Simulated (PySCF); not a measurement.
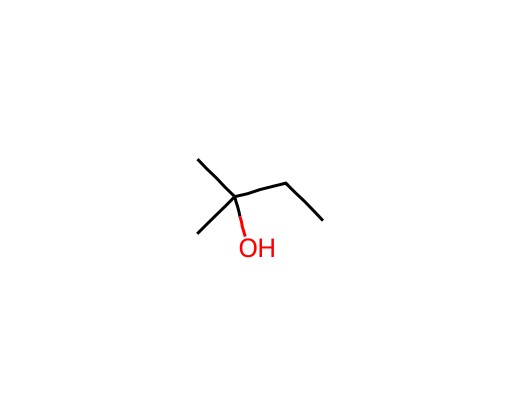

A structural formula.

Write the SMILES.

Answer. CCC(C)(C)O

Give the formula, hydrogens included.

Answer. C5H12O.

An optimisation with PBE0-D3(BJ)/def2-TZVP gave a structure of which point group?

Answer. C1. Other conformers may differ.

More results for the same structure follow; atom numbers are the same in all pictures, views and colours differ. The computed structure is the end point of a PBE0-D3(BJ)/def2-TZVP optimisation. No frequency run is at hand to confirm it as a minimum.

### Shape

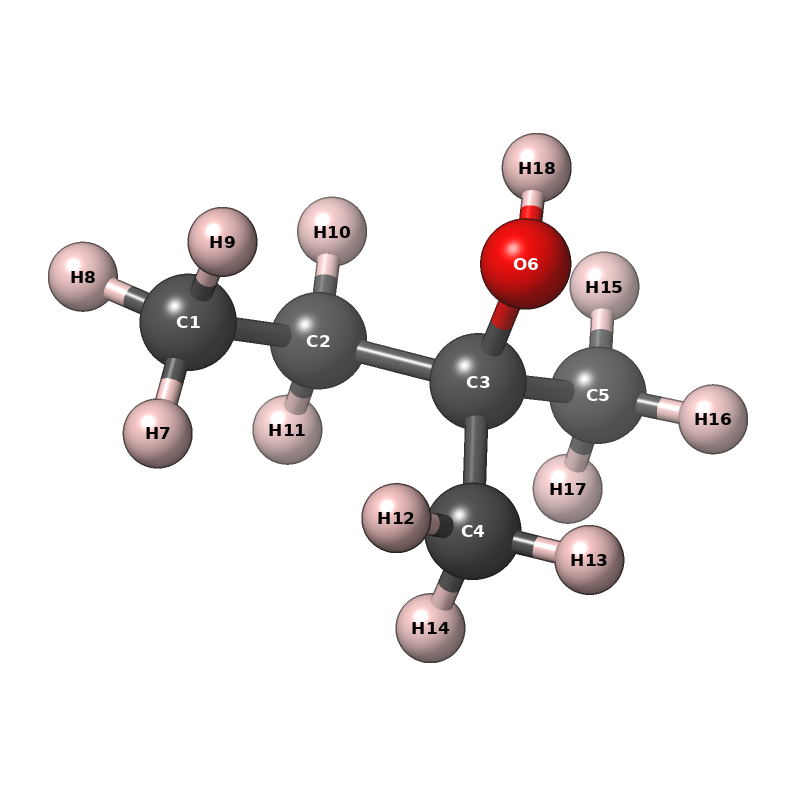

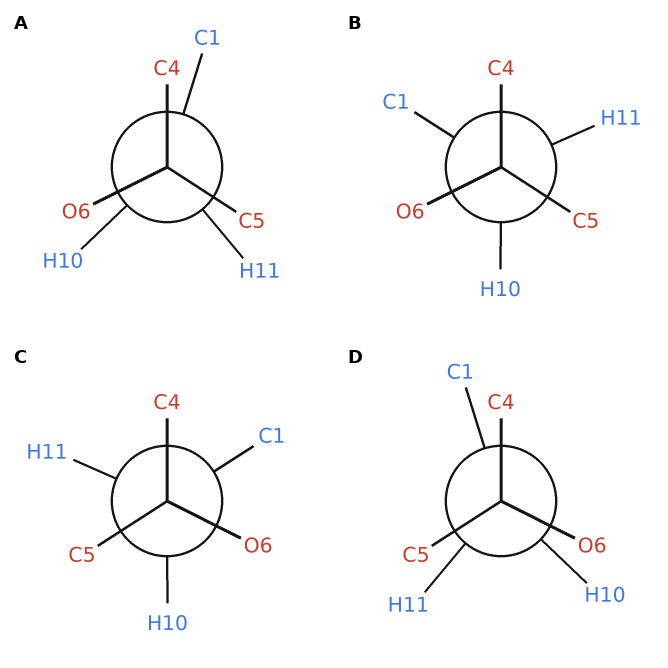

Distant atoms are faded towards the background colour. Bonds that would overlap in a projection are set slightly apart. No frequency run is at hand to confirm it as a minimum.

Which Newman projection shows the view along C3–C2, with C3 in front?

Answer. C. The torsion angle O6–C3–C2–C1 is −59°, synclinal (gauche).

### Dipole moment

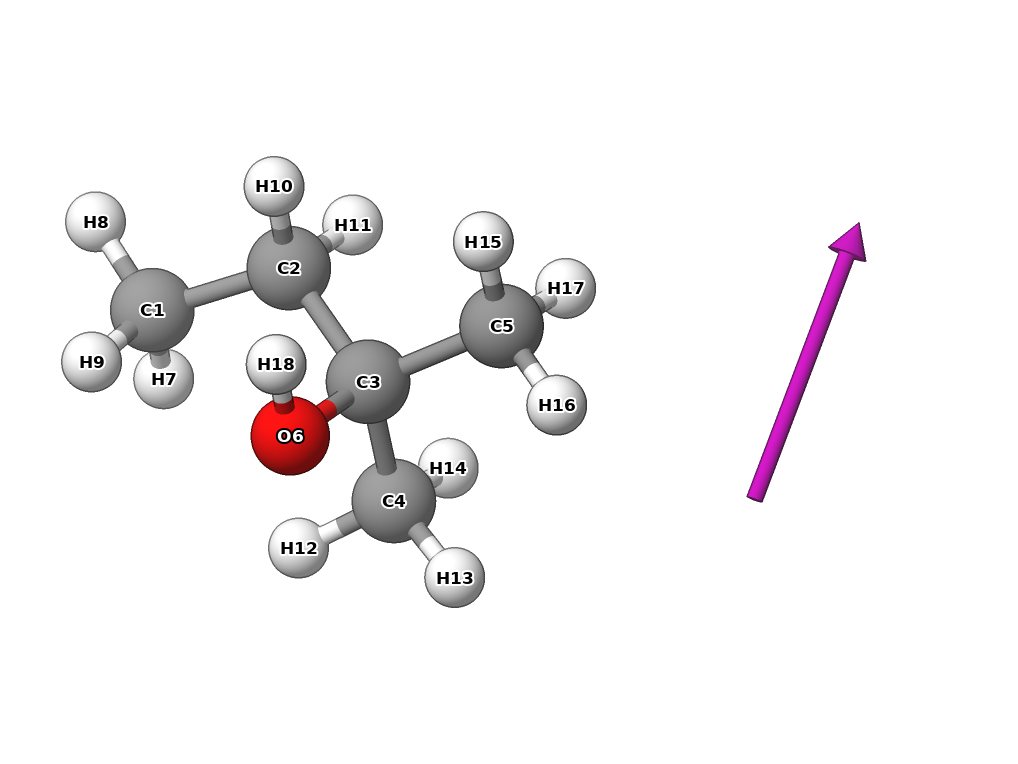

The arrow beside the molecule shows the direction of the dipole moment, from the negative to the positive end (its length means nothing). No frequency run is at hand to confirm it as a minimum. Properties computed with PBE0/pcSseg-2, gas phase (PySCF 2.14.0).

How large is the dipole moment?

Answer. 1.54 D; it points from the side of H12 to the side of H10, H11, H15, H17 (the outermost atoms at the two ends).

### Quadrupole coupling

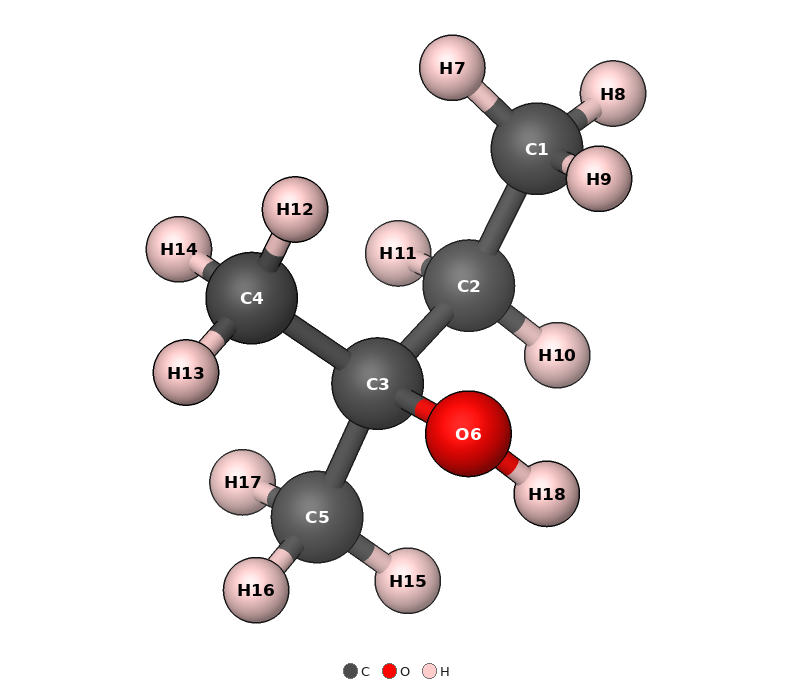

No frequency run is at hand to confirm it as a minimum. Electric field gradients from the ground-state density, PBE0/pcSseg-2 (PySCF 2.14.0), non-relativistic apart from any core potentials.

Give the largest field-gradient component, the quadrupole coupling constant and the asymmetry for 17O at O6 (Q = −25.6 mb).

```json
{"atom": "O6", "V_zz (a.u.)": "−1.859", "e²qQ/h (MHz)": "11.18", "η": "0.89"}
```

### NMR shielding

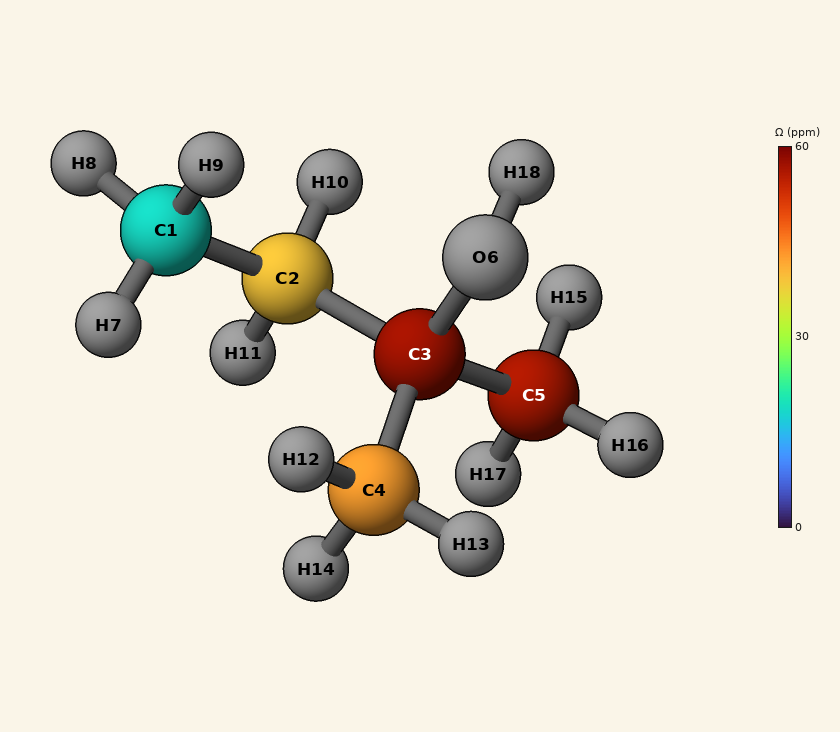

The C atoms are coloured by the span of their shielding tensor. No frequency run is at hand to confirm it as a minimum. Level of theory: GIAO PBE0/pcSseg-2 NMR shielding, non-relativistic, gas phase (PySCF 2.14.0). Principal shieldings σ11 ≤ σ22 ≤ σ33, span Ω = σ33 − σ11, skew κ = 3(σiso − σ22)/Ω.

Give the shielding tensors of the C atoms.

| atom | σ11 | σ22 | σ33 | σiso | Ω | κ |
| --- | --- | --- | --- | --- | --- | --- |
| C1 | 167.9 | 175.0 | 186.6 | 176.5 | 18.7 | 0.24 |
| C2 | 129.0 | 133.9 | 167.9 | 143.6 | 38.9 | 0.75 |
| C3 | 90.1 | 98.3 | 146.7 | 111.7 | 56.6 | 0.71 |
| C4 | 142.5 | 153.1 | 184.7 | 160.1 | 42.2 | 0.50 |
| C5 | 130.4 | 132.6 | 186.2 | 149.7 | 55.8 | 0.92 |

Shieldings and span in ppm.

Wall times with 18 atoms in the input: PBE0/pcSseg-2 NMR shielding, 95 s; PBE0-D3(BJ)/def2-TZVP geometry optimisation, 5.4 min. They ran on 2 threads of AMD EPYC. Each time covers all that its run computed. The hosts were shared with other jobs, which can slow a run.
